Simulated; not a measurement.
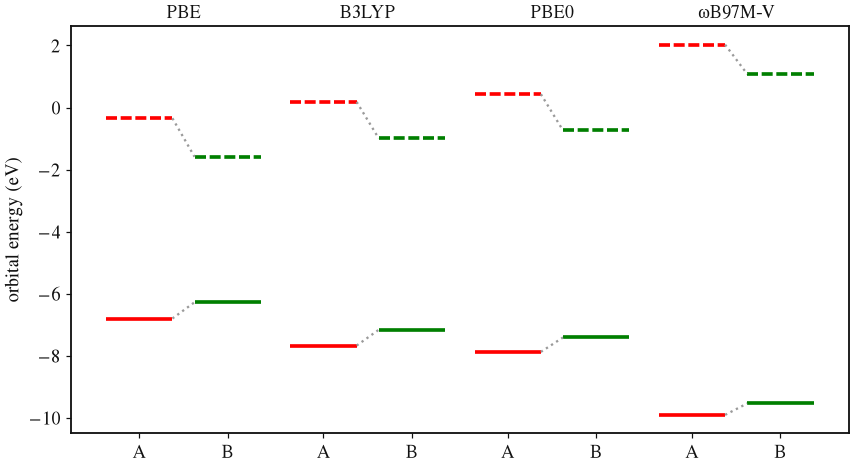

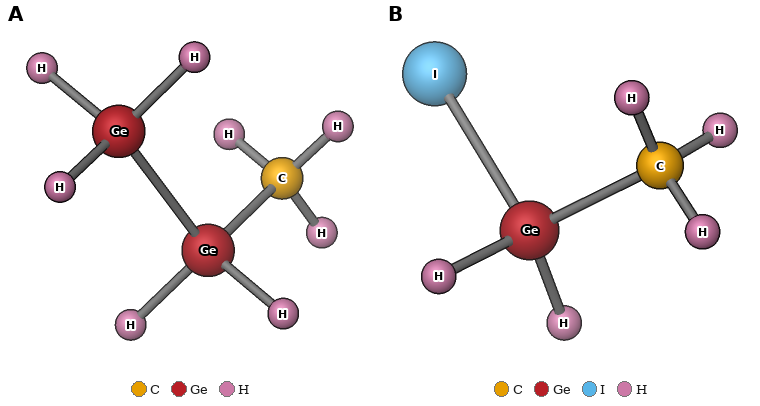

One change: A, CH₈Ge₂ (SMILES [CH3][GeH2][GeH3]), becomes B, CH₅GeI (SMILES [CH3][GeH2][I]). GeH₃ on Ge is replaced by I. HOMO (solid) and LUMO (dashed) computed in def2-TZVPP at PBE0-D4/def2-TZVP geometries, both minima by their frequencies, gas phase. Empty levels above zero depend strongly on the basis.

What does the change do to HOMO and LUMO?

PBE: the HOMO rises by 0.52 eV, the LUMO falls by 1.24 eV, and the separation goes from 6.46 to 4.69 eV. B3LYP: the HOMO rises by 0.51 eV, the LUMO falls by 1.18 eV, and the separation goes from 7.86 to 6.17 eV. PBE0: the HOMO rises by 0.47 eV, the LUMO falls by 1.17 eV, and the separation goes from 8.31 to 6.68 eV. ωB97M-V: the HOMO rises by 0.37 eV, the LUMO falls by 0.95 eV, and the separation goes from 11.94 to 10.62 eV.

Do the functionals agree on the effect?

They agree on the direction for both levels; the HOMO shift lies between 0.37 and 0.52 eV and the LUMO shift between −1.24 and −0.95 eV, while the separations themselves differ by up to 5.9 eV between functionals.

Note: core potentials past krypton; spin-orbit coupling is left out, and with I it can shift these values.
